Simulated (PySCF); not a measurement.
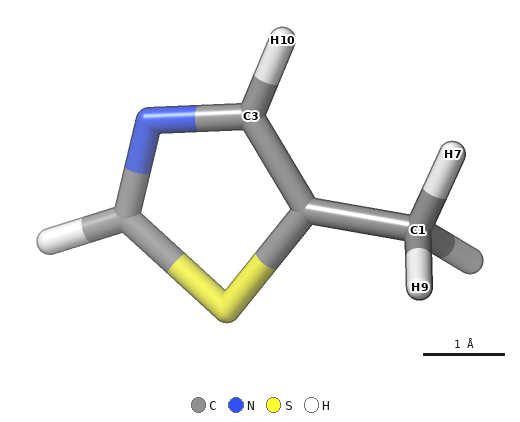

The structure as given in the input (stick view, seen at a tilt; atoms are numbered from 1 in the order of the input).

**Energy and gradient calculation, with input and output: C$_{4}$H$_{5}$NS**

The run: energy and gradient calculation of C$_{4}$H$_{5}$NS (5-methylthiazole), SMILES Cc1cncs1. Method and program: B3LYP/6-31G*, RKS (PySCF 2.14.0).

The geometry comes from this level: PBE0-D4/def2-TZVP. Figures and captions count atoms from 1; the log counts them from 0 in places.

## Input (job.py)
```python
# 5-methylthiazole
from pyscf import gto, dft

mol = gto.M(
    atom=[
    ('C', (-0.180970, -0.409870, 1.714030)),
    ('C', (-0.108710, -0.044550, 0.274300)),
    ('C', (0.963060, -0.105380, -0.565450)),
    ('N', (0.757530, 0.293660, -1.853350)),
    ('C', (-0.470800, 0.664760, -2.018190)),
    ('S', (-1.453230, 0.550650, -0.613020)),
    ('H', (0.795020, -0.763170, 2.050200)),
    ('H', (-0.907720, -1.205530, 1.895450)),
    ('H', (-0.462600, 0.443360, 2.336040)),
    ('H', (1.945980, -0.447250, -0.265440)),
    ('H', (-0.877540, 1.023320, -2.954560)),
],
    max_memory=1860,
    verbose=3,
    charge=0,
    basis='6-31g*',
    cart=True,
)

mf = dft.RKS(mol)
mf.xc = 'b3lyp'
mf.grids.level = 5
mf.conv_tol = 1e-10
mf.kernel()
if not mf.converged:
    mf = mf.newton().run(mf.mo_coeff, mf.mo_occ)

e_tot = mf.e_tot
print(f'total energy: {e_tot:.8f} hartree')
grad = mf.nuc_grad_method().kernel()
mf.analyze()
```

Hardware: 1 thread of Arm Neoverse V1, 24 GiB of memory available, shared host.

Command:
```bash
OMP_NUM_THREADS=1 python job.py
```

## The program's output
```
converged SCF energy = -608.365301624361
total energy: -608.36530162 hartree
--------------- RKS gradients ---------------
         x                y                z
0 C     0.0000042403     0.0009144760    -0.0034510255
1 C    -0.0047024273     0.0026213298    -0.0051142163
2 C    -0.0065544979     0.0026917223    -0.0035306912
3 N    -0.0095930474     0.0001968181     0.0088148483
4 C     0.0006114582    -0.0031917332     0.0113303352
5 S     0.0211206813    -0.0043338163    -0.0048314863
6 H    -0.0019062243     0.0008514896    -0.0012813949
7 H     0.0015521799     0.0018855795    -0.0010934743
8 H     0.0006089891    -0.0016251697    -0.0020373625
9 H    -0.0016508464     0.0005008429    -0.0002135211
10 H     0.0005086805    -0.0005122858     0.0014065254
----------------------------------------------
**** MO energy ****
MO #1   energy= -88.9113913509515  occ= 2
MO #2   energy= -14.3314843997739  occ= 2
MO #3   energy= -10.2431139135278  occ= 2
MO #4   energy= -10.2237497707688  occ= 2
MO #5   energy= -10.2114215872997  occ= 2
MO #6   energy= -10.2014169158854  occ= 2
MO #7   energy= -7.97465184386872  occ= 2
MO #8   energy= -5.93822425831447  occ= 2
MO #9   energy= -5.93474857920706  occ= 2
MO #10  energy= -5.93196504633481  occ= 2
MO #11  energy= -0.966070176489116 occ= 2
MO #12  energy= -0.816626560372685 occ= 2
MO #13  energy= -0.760199769464915 occ= 2
MO #14  energy= -0.700532092176319 occ= 2
MO #15  energy= -0.581474847200894 occ= 2
MO #16  energy= -0.561626126108763 occ= 2
MO #17  energy= -0.491739573286512 occ= 2
MO #18  energy= -0.441122382343348 occ= 2
MO #19  energy= -0.437748527175854 occ= 2
MO #20  energy= -0.413680606648617 occ= 2
MO #21  energy= -0.397066993114875 occ= 2
MO #22  energy= -0.395597189164937 occ= 2
MO #23  energy= -0.355234686645321 occ= 2
MO #24  energy= -0.279723075076779 occ= 2
MO #25  energy= -0.269437530066902 occ= 2
MO #26  energy= -0.241428891371709 occ= 2
MO #27  energy= -0.0196015309110873 occ= 0
MO #28  energy= 0.0240553293628674 occ= 0
MO #29  energy= 0.0592933348626934 occ= 0
MO #30  energy= 0.095277278322242  occ= 0
MO #31  energy= 0.113973961050576  occ= 0
MO #32  energy= 0.135099038636278  occ= 0
MO #33  energy= 0.163967115234813  occ= 0
MO #34  energy= 0.167707871154093  occ= 0
MO #35  energy= 0.169407073648496  occ= 0
MO #36  energy= 0.213113949492462  occ= 0
MO #37  energy= 0.249417624991572  occ= 0
MO #38  energy= 0.284665602807265  occ= 0
MO #39  energy= 0.323173680866716  occ= 0
MO #40  energy= 0.358764283303458  occ= 0
MO #41  energy= 0.374647276071522  occ= 0
MO #42  energy= 0.418521945416692  occ= 0
MO #43  energy= 0.424451855139623  occ= 0
MO #44  energy= 0.527351207181423  occ= 0
MO #45  energy= 0.529998970341183  occ= 0
MO #46  energy= 0.537529541930025  occ= 0
MO #47  energy= 0.55168050090234   occ= 0
MO #48  energy= 0.613468104445486  occ= 0
MO #49  energy= 0.614673876955572  occ= 0
MO #50  energy= 0.653283598668782  occ= 0
MO #51  energy= 0.666476285642022  occ= 0
MO #52  energy= 0.676911246129547  occ= 0
MO #53  energy= 0.700767116911061  occ= 0
MO #54  energy= 0.753925646626476  occ= 0
MO #55  energy= 0.80361484737401   occ= 0
MO #56  energy= 0.832773177235854  occ= 0
MO #57  energy= 0.837718581396551  occ= 0
MO #58  energy= 0.840713488112062  occ= 0
MO #59  energy= 0.846003936258062  occ= 0
MO #60  energy= 0.849900238009864  occ= 0
MO #61  energy= 0.884363599130362  occ= 0
MO #62  energy= 0.894750503064055  occ= 0
MO #63  energy= 0.898213113091837  occ= 0
MO #64  energy= 0.935890629119783  occ= 0
MO #65  energy= 0.972352911821958  occ= 0
MO #66  energy= 1.03306183033214   occ= 0
MO #67  energy= 1.03966310508435   occ= 0
MO #68  energy= 1.05959155444574   occ= 0
MO #69  energy= 1.11543843518703   occ= 0
MO #70  energy= 1.17314429528869   occ= 0
MO #71  energy= 1.33378712904005   occ= 0
MO #72  energy= 1.35020574302743   occ= 0
MO #73  energy= 1.42430654647219   occ= 0
MO #74  energy= 1.44966049421422   occ= 0
MO #75  energy= 1.48400606543453   occ= 0
MO #76  energy= 1.48786477995209   occ= 0
MO #77  energy= 1.66525948126646   occ= 0
MO #78  energy= 1.74951640250829   occ= 0
MO #79  energy= 1.7927076598105    occ= 0
MO #80  energy= 1.83814143231933   occ= 0
MO #81  energy= 1.89556039838069   occ= 0
MO #82  energy= 1.9262091639964    occ= 0
MO #83  energy= 1.95876260394863   occ= 0
MO #84  energy= 2.02831436972411   occ= 0
MO #85  energy= 2.20398712388372   occ= 0
MO #86  energy= 2.23556380681374   occ= 0
MO #87  energy= 2.24259037192524   occ= 0
MO #88  energy= 2.26516494047085   occ= 0
MO #89  energy= 2.3390163825692    occ= 0
MO #90  energy= 2.34619274327913   occ= 0
MO #91  energy= 2.38141290295612   occ= 0
MO #92  energy= 2.40090934923774   occ= 0
MO #93  energy= 2.54191332713954   occ= 0
MO #94  energy= 2.56684193349292   occ= 0
MO #95  energy= 2.63792050716557   occ= 0
MO #96  energy= 2.76798213950739   occ= 0
MO #97  energy= 2.97169558333252   occ= 0
MO #98  energy= 3.04734258668322   occ= 0
MO #99  energy= 3.93661204265784   occ= 0
MO #100 energy= 3.97323285341789   occ= 0
MO #101 energy= 4.08810181259169   occ= 0
MO #102 energy= 4.20611565747506   occ= 0
MO #103 energy= 4.26015900732656   occ= 0
MO #104 energy= 4.45524746113569   occ= 0
 ** Mulliken atomic charges  **
charge of    0C =     -0.29950
charge of    1C =     -0.12699
charge of    2C =     -0.05915
charge of    3N =     -0.23387
charge of    4C =     -0.12639
charge of    5S =      0.24949
charge of    6H =      0.11745
charge of    7H =      0.11578
charge of    8H =      0.11580
charge of    9H =      0.11731
charge of   10H =      0.13008
Dipole moment(X, Y, Z, Debye): -0.89290, -0.20514,  1.65793
```

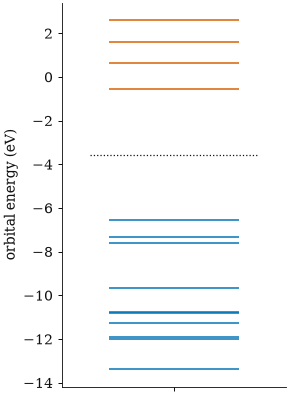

Orbital energies near the frontier; the dotted line parts filled from empty levels, and levels within 0.02 eV of each other stand side by side. Highest filled −6.57 eV, lowest empty −0.53 eV, 6.04 eV apart.

## Results in brief

```csv
quantity,value
outcome,converged
total energy,−608.365302 hartree
basis functions,104
largest force,1.136 eV/Å
HOMO,−6.57 eV
LUMO,−0.53 eV
dipole moment,1.89 D
wall time,59 s
peak memory,1 GiB
```
